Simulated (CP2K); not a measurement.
**C3H3F2N (SMILES FCN1C=C1F) at GFN0-xTB**

Aim: the vertical singlet–triplet gap of C3H3F2N at GFN0-xTB, from 2 runs. 

The calculation is run with CP2K 2026.2.

3 further runs of the same task are left out: 2 that didn't finish, 1 set aside as unsound or not needed.

### 1 The structure to begin with

C3H3F2N: 9 atoms, total charge 0, spin state singlet. SMILES: `FCN1C=C1F`. The shape is that of a GFN2-xTB optimisation. This is one conformer, not always the lowest.

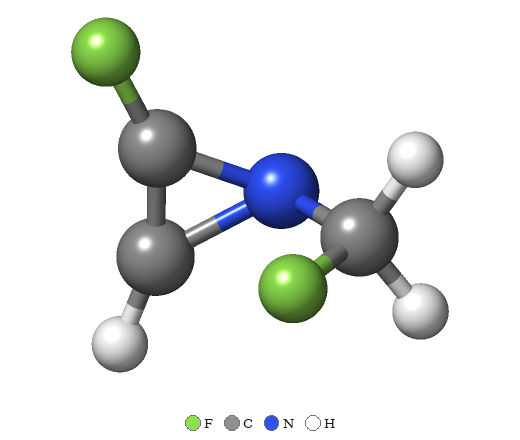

The structure, seen from a chosen angle (fluorine green, carbon grey, nitrogen blue, hydrogen white).

### 2 Energy and gradient at GFN0-xTB

gas.inp reads:

```
&GLOBAL
  PROJECT_NAME gas
  RUN_TYPE ENERGY_FORCE
  PRINT_LEVEL MEDIUM
&END GLOBAL

&FORCE_EVAL
  METHOD Quickstep
  &DFT
    &QS
      METHOD XTB
      EPS_DEFAULT 1.0E-10
      &XTB
        GFN_TYPE 0
        CHECK_ATOMIC_CHARGES F
      &END XTB
    &END QS
    &POISSON
      PERIODIC NONE
      POISSON_SOLVER ANALYTIC
    &END POISSON
    &SCF
      SCF_GUESS ATOMIC
      EPS_SCF 1.0E-07
      MAX_SCF 150
      ADDED_MOS 2
      &DIAGONALIZATION
        ALGORITHM STANDARD
      &END DIAGONALIZATION
      &MIXING
        METHOD DIRECT_P_MIXING
        ALPHA 0.4
      &END MIXING
    &END SCF
    &PRINT
      &MOMENTS
        PERIODIC F
        REFERENCE COM
        MAX_MOMENT 1
      &END MOMENTS
      &MO ON
        ENERGIES T
        OCCUPATION_NUMBERS T
        NDIGITS 6
        &EACH
          QS_SCF 0
        &END EACH
        ADD_LAST NUMERIC
      &END MO
      &HIRSHFELD OFF
      &END HIRSHFELD
    &END PRINT
  &END DFT
  &SUBSYS
    &CELL
      ABC 13.2 13.5 12.7
      PERIODIC NONE
    &END CELL
    &COORD
      SCALED T
      F    0.60269470   0.38591815   0.52866378
      C    0.55904015   0.42874185   0.44089291
      N    0.49028258   0.50831889   0.46505669
      C    0.43542955   0.50228556   0.57054646
      C    0.50941288   0.56320407   0.56056220
      F    0.57237576   0.62986778   0.59448268
      H    0.51765833   0.37013222   0.39964094
      H    0.62086212   0.45712778   0.39184803
      H    0.37913788   0.45935370   0.60815197
    &END COORD
  &END SUBSYS
  &PRINT
    &FORCES ON
    &END FORCES
  &END PRINT
&END FORCE_EVAL
```

The run is started by

```bash
OMP_NUM_THREADS=1 cp2k.psmp -i gas.inp -o gas.out
```

Log:

```text
CP2K| version string:                                       CP2K version 2026.2
 CP2K| Input file name                                                   gas.inp

 GLOBAL| Basis set file name                                           BASIS_SET
 GLOBAL| Potential file name                                           POTENTIAL
 GLOBAL| Coordinate file name                                      __STD_INPUT__
 GLOBAL| Method name                                                        CP2K
 GLOBAL| Project name                                                        gas
 GLOBAL| Run type                                                   ENERGY_FORCE
 GLOBAL| FFT library                                                       FFTW3
 GLOBAL| Diagonalization library                                       ScaLAPACK
 GLOBAL| Global print level                                               MEDIUM
 GLOBAL| Total number of message passing processes                             1
 GLOBAL| Number of threads for this process                                    1
 GLOBAL| CPU model name                                                  UNKNOWN

 CELL| Volume [angstrom^3]:                                          2263.140000
 CELL| Vector a [angstrom]:      13.200     0.000     0.000   |a| =    13.200000
 CELL| Vector b [angstrom]:       0.000    13.500     0.000   |b| =    13.500000
 CELL| Vector c [angstrom]:       0.000     0.000    12.700   |c| =    12.700000
 CELL| Angle (b,c), alpha [degree]:                                    90.000000
 CELL| Angle (a,c), beta  [degree]:                                    90.000000
 CELL| Angle (a,b), gamma [degree]:                                    90.000000
 CELL| Numerically orthorhombic:                                             YES
 CELL| Periodicity                                                          NONE

 GENERATE|  Preliminary Number of Bonds generated:                             0
 GENERATE|  Achieved consistency in connectivity generation.

 xTB| Parameter file                                             xTB0_parameters
 xTB| Basis expansion STO-NG                                                   6
 xTB| Basis expansion STO-NG for Hydrogen                                      4
 xTB| Repulsive pair potential accuracy                               0.1000E-09
 xTB| Repulsive enhancement factor                                     -0.090000
 xTB| Halogen interaction potential                                            T
 xTB| Halogen interaction potential cutoff radius                         20.000
 xTB| Nonbonded interactions                                                   F
 xTB| vdW potential type:                                                  DFTD4
 xTB| D4 Dispersion: Parameter                                         dftd3.dat
 xTB| Huckel constants ks kp kd                        2.000     2.487     2.270
 xTB| Huckel constants ksp k2sh                                  2.243     1.124
 xTB| Mataga-Nishimoto exponent                                            2.000
 xTB| Repulsion potential exponent                                         1.500
 xTB| Coordination number scaling kcn(s) kcn(p) kc     0.006    -0.003    -0.005
 xTB| Electronegativity scaling                                            0.000
 xTB| Halogen potential scaling kxr kx2                          1.300     0.440
 xTB| SCC mixer:                                                       NONE
 xTB| tblite accuracy:                                                 1.000E+00
 xTB| tblite SCC mixer damping:                                            0.400
 xTB| tblite SCC mixer iterations:                                           250
 xTB| tblite SCC mixer memory:                                               250
 xTB| tblite SCC mixer solver:                                         GVD
 xTB| tblite SCC mixer omega0:                                         1.000E-02
 xTB| tblite SCC mixer min weight:                                     1.000E+00
 xTB| tblite SCC mixer max weight:                                     1.000E+05
 xTB| tblite SCC mixer weight factor:                                  1.000E-02

 vdW POTENTIAL|                                                   Pair Potential
 vdW POTENTIAL|          DFT-D4(Version 4.0)
 vdW POTENTIAL|          see
 vdW POTENTIAL|          E. Caldeweyher et al, PCCP 22: 8499 (2020)
 vdW POTENTIAL|          E. Caldeweyher et al, JCP 150: 154122 (2019)
 vdW POTENTIAL|          E. Caldeweyher et al, JCP 147: 034112 (2017)

 ATOMIC KIND INFORMATION

  1. Atomic kind: F                                     Number of atoms:       2

     Orbital Basis Set                                           Fluorine_STO-6G

       Number of orbital shell sets:                                           2
       Number of orbital shells:                                               2
       Number of primitive Cartesian functions:                               12
       Number of Cartesian basis functions:                                    4
       Number of spherical basis functions:                                    4
       Norm type:                                                              2

     AE Potential information for                                       Fluorine
       Gaussian exponent of the core charge distribution:               3.858025
       Electronic configuration (s p d ...):                       2   5   0   0

  2. Atomic kind: C                                     Number of atoms:       3

     Orbital Basis Set                                             Carbon_STO-6G

       Number of orbital shell sets:                                           2
       Number of orbital shells:                                               2
       Number of primitive Cartesian functions:                               12
       Number of Cartesian basis functions:                                    4
       Number of spherical basis functions:                                    4
       Norm type:                                                              2

     AE Potential information for                                         Carbon
       Gaussian exponent of the core charge distribution:               3.373250
       Electronic configuration (s p d ...):                       2   2   0   0

  3. Atomic kind: N                                     Number of atoms:       1

     Orbital Basis Set                                           Nitrogen_STO-6G

       Number of orbital shell sets:                                           2
       Number of orbital shells:                                               2
       Number of primitive Cartesian functions:                               12
       Number of Cartesian basis functions:                                    4
       Number of spherical basis functions:                                    4
       Norm type:                                                              2

     AE Potential information for                                       Nitrogen
       Gaussian exponent of the core charge distribution:               3.555556
       Electronic configuration (s p d ...):                       2   3   0   0

  4. Atomic kind: H                                     Number of atoms:       3

     Orbital Basis Set                                           Hydrogen_STO-4G

       Number of orbital shell sets:                                           2
       Number of orbital shells:                                               2
       Number of primitive Cartesian functions:                               16
       Number of Cartesian basis functions:                                    2
       Number of spherical basis functions:                                    2
       Norm type:                                                              2

     AE Potential information for                                       Hydrogen
       Gaussian exponent of the core charge distribution:              12.500000
       Electronic configuration (s p d ...):                       1   0   0   0

 MOLECULE KIND INFORMATION

 All atoms are their own molecule, skipping detailed information

 TOTAL NUMBERS AND MAXIMUM NUMBERS

  Total number of            - Atomic kinds:                                   4
                             - Atoms:                                          9
                             - Shell sets:                                    18
                             - Shells:                                        18
                             - Primitive Cartesian functions:                120
                             - Cartesian basis functions:                     30
                             - Spherical basis functions:                     30

  Maximum angular momentum of the orbital basis functions:                     1

 MODULE QUICKSTEP: ATOMIC COORDINATES IN ANGSTROM

   Atom Kind Element         X             Y             Z       Z(eff)     Mass
      1    1 F     9      7.955570      5.209895      6.714030   7.0000  18.9984
      2    2 C     6      7.379330      5.788015      5.599340   4.0000  12.0107
      3    3 N     7      6.471730      6.862305      5.906220   5.0000  14.0067
      4    2 C     6      5.747670      6.780855      7.245940   4.0000  12.0107
      5    2 C     6      6.724250      7.603255      7.119140   4.0000  12.0107
      6    1 F     9      7.555360      8.503215      7.549930   7.0000  18.9984
      7    4 H     1      6.833090      4.996785      5.075440   1.0000   1.0079
      8    4 H     1      8.195380      6.171225      4.976470   1.0000   1.0079
      9    4 H     1      5.004620      6.201275      7.723530   1.0000   1.0079

                        added MOs                                         2    0
                        --------------------------------------------------------
                        No outer SCF

 PW_GRID| Information for grid number                                          1
 PW_GRID| Cutoff [a.u.]                                                      1.0
 PW_GRID| spherical cutoff:                                                   NO
 PW_GRID|   Bounds   1             -6       5                Points:          12
 PW_GRID|   Bounds   2             -6       5                Points:          12
 PW_GRID|   Bounds   3             -6       5                Points:          12
 PW_GRID| Volume element (a.u.^3)   8.838         Volume (a.u.^3)     15272.4259
 PW_GRID| Grid span                                                    FULLSPACE

 POISSON| Solver                                                        ANALYTIC
 POISSON| Periodicity                                                       NONE

 EEQ| Molecular solver time[s]                                             0.000

 Extrapolation method: initial_guess

 Number of electrons:                                                         34
 Number of occupied orbitals:                                                 17
 Number of molecular orbitals:                                                19

 Number of orbital functions:                                                 30
 Number of independent orbital functions:                                     30

 MO| EIGENVALUES AND OCCUPATION NUMBERS
 MO|
 MO|  Index      Eigenvalue [a.u.]        Eigenvalue [eV]             Occupation
 MO|      1              -0.822530             -22.382175               2.000000
 MO|      2              -0.814024             -22.150708               2.000000
 MO|      3              -0.714497             -19.442462               2.000000
 MO|      4              -0.628874             -17.112545               2.000000
 MO|      5              -0.594043             -16.164741               2.000000
 MO|      6              -0.569916             -15.508200               2.000000
 MO|      7              -0.550195             -14.971568               2.000000
 MO|      8              -0.533356             -14.513345               2.000000
 MO|      9              -0.500778             -13.626849               2.000000
 MO|     10              -0.495014             -13.470020               2.000000
 MO|     11              -0.479535             -13.048822               2.000000
 MO|     12              -0.464360             -12.635881               2.000000
 MO|     13              -0.452015             -12.299950               2.000000
 MO|     14              -0.437123             -11.894709               2.000000
 MO|     15              -0.433155             -11.786750               2.000000
 MO|     16              -0.427939             -11.644819               2.000000
 MO|     17              -0.391230             -10.645923               2.000000
 MO|     18              -0.227774              -6.198035               0.000000
 MO|     19              -0.150976              -4.108260               0.000000
 MO| Sum:                                                              34.000000
 MO| E(Fermi):           -0.391230 a.u.        -10.645923 eV
 MO| Band gap:            0.163457 a.u.          4.447888 eV

 Diagonalization                       Time:      0.00            -18.5723096199
  Core Hamiltonian energy:                                    -18.61716892782432
  Repulsive potential energy:                                   0.12356922626753
  SRB Correction energy:                                       -0.06185400335042
  Charge equilibration energy:                                 -0.07647740010410
  Dispersion energy:                                           -0.00223251819519

  Total energy:                                               -18.57230961985609

 MULLIKEN POPULATION ANALYSIS

  # Atom   Element   Kind        Atomic population                    Net charge
       1     F          1                 7.315345                     -0.315345
       6     F          1                 7.106490                     -0.106490
       2     C          2                 3.440537                      0.559463
       4     C          2                 3.958248                      0.041752
       5     C          2                 3.492005                      0.507995
       3     N          3                 5.595597                     -0.595597
       7     H          4                 1.054787                     -0.054787
       8     H          4                 1.052470                     -0.052470
       9     H          4                 0.984519                      0.015481
 # Total charge                          34.000000                      0.000000

 TB_DIPOLE| Dipole type                                             non-periodic
 TB_DIPOLE| Ref. Point [Bohr]      13.36368215      12.79265033      12.68864565
 TB_DIPOLE| Moment [a.u.]          -0.20872618       0.46590381       0.36483253
 TB_DIPOLE| Moment [Debye]         -0.53052899       1.18420925       0.92731170
 TB_DIPOLE| Derivative [a.u.]       0.00000000       0.00000000       0.00000000

 MO| EIGENVALUES AND OCCUPATION NUMBERS
 MO|
 MO|  Index      Eigenvalue [a.u.]        Eigenvalue [eV]             Occupation
 MO|      1              -0.822530             -22.382175               2.000000
 MO|      2              -0.814024             -22.150708               2.000000
 MO|      3              -0.714497             -19.442462               2.000000
 MO|      4              -0.628874             -17.112545               2.000000
 MO|      5              -0.594043             -16.164741               2.000000
 MO|      6              -0.569916             -15.508200               2.000000
 MO|      7              -0.550195             -14.971568               2.000000
 MO|      8              -0.533356             -14.513345               2.000000
 MO|      9              -0.500778             -13.626849               2.000000
 MO|     10              -0.495014             -13.470020               2.000000
 MO|     11              -0.479535             -13.048822               2.000000
 MO|     12              -0.464360             -12.635881               2.000000
 MO|     13              -0.452015             -12.299950               2.000000
 MO|     14              -0.437123             -11.894709               2.000000
 MO|     15              -0.433155             -11.786750               2.000000
 MO|     16              -0.427939             -11.644819               2.000000
 MO|     17              -0.391230             -10.645923               2.000000
 MO|     18              -0.227774              -6.198035               0.000000
 MO|     19              -0.150976              -4.108260               0.000000
 MO| Sum:                                                              34.000000
 MO| E(Fermi):           -0.391230 a.u.        -10.645923 eV
 MO| Band gap:            0.163457 a.u.          4.447888 eV

 EEQ| Molecular solver time[s]                                             0.000
 EEQ| Molecular solver time[s]                                             0.000

 ENERGY| Total FORCE_EVAL ( QS ) energy [hartree]            -18.572309619856092

 FORCES| Atomic forces [hartree/bohr]
 FORCES|   Atom     x               y               z               |f|
 FORCES|      1 -9.07524849E-03  1.00367439E-02 -1.29750919E-02   1.87469831E-02
 FORCES|      2  7.34082047E-03 -8.59654966E-03  5.49622618E-03   1.25696783E-02
 FORCES|      3 -4.47575525E-03 -1.67104853E-03  1.19233458E-02   1.28448808E-02
 FORCES|      4  2.22553644E-02  1.48229687E-02 -9.73962253E-03   2.84584239E-02
 FORCES|      5 -2.97264590E-03  7.37525234E-04  9.71103673E-03   1.01825734E-02
 FORCES|      6 -8.63368069E-03 -1.09424257E-02 -7.94522926E-03   1.60438085E-02
 FORCES|      7  1.92177056E-03  1.70950249E-03  2.54277850E-03   3.61681122E-03
 FORCES|      8 -2.54307374E-03 -1.44968745E-03  3.18543618E-03   4.32617861E-03
 FORCES|      9 -3.81755135E-03 -4.64702902E-03 -2.19887966E-03   6.40340915E-03
 FORCES| Sum    -6.07153217E-17  1.34441069E-16  3.16153353E-16
 FORCES| Total atomic force                                       3.48874898E-16

 MEMORY| Estimated peak process memory [MiB]                                 140

 -------------------------------------------------------------------------------
 ----                             MULTIGRID INFO                            ----
 -------------------------------------------------------------------------------
 total grid count     :          2756              cutoff [a.u.]            1.00

 -------------------------------------------------------------------------------
 -                                                                             -
 -                                T I M I N G                                  -
 -                                                                             -
 -------------------------------------------------------------------------------
 SUBROUTINE                       CALLS  ASD         SELF TIME        TOTAL TIME
                                MAXIMUM       AVERAGE  MAXIMUM  AVERAGE  MAXIMUM
 CP2K                                 1  1.0    0.005    0.005    0.031    0.031
 qs_init_subsys                       1  2.0    0.003    0.003    0.014    0.014
 qs_forces                            1  2.0    0.000    0.000    0.010    0.010
 qs_energies                          1  3.0    0.000    0.000    0.008    0.008
 parser_read_line                   524  3.0    0.000    0.000    0.006    0.006
 parser_read_line_low                 4  4.0    0.006    0.006    0.006    0.006
 build_gfn0_xtb_matrices              2  4.0    0.003    0.003    0.004    0.004
 cp_dbcsr_plus_fm_fm_t                3  7.0    0.000    0.000    0.003    0.003
 init_scf_run                         1  4.0    0.000    0.000    0.002    0.002
 dbcsr_multiply_generic               3  8.0    0.000    0.000    0.002    0.002
 qs_env_setup                         1  3.0    0.000    0.000    0.002    0.002
 qs_energies_init_hamiltonians        1  4.0    0.000    0.000    0.002    0.002
 qs_env_rebuild_pw_env                3  3.7    0.000    0.000    0.002    0.002
 calculate_dm_sparse                  2  6.5    0.000    0.000    0.002    0.002
 pw_env_rebuild                       1  5.0    0.000    0.000    0.002    0.002
 -------------------------------------------------------------------------------

 -------------------------------------------------------------------------------
```

Wall time 0.46 s (1 thread of Arm Neoverse N1, shared host); peak memory 0.14 GiB.

(Part 1 of 2 ends here.)
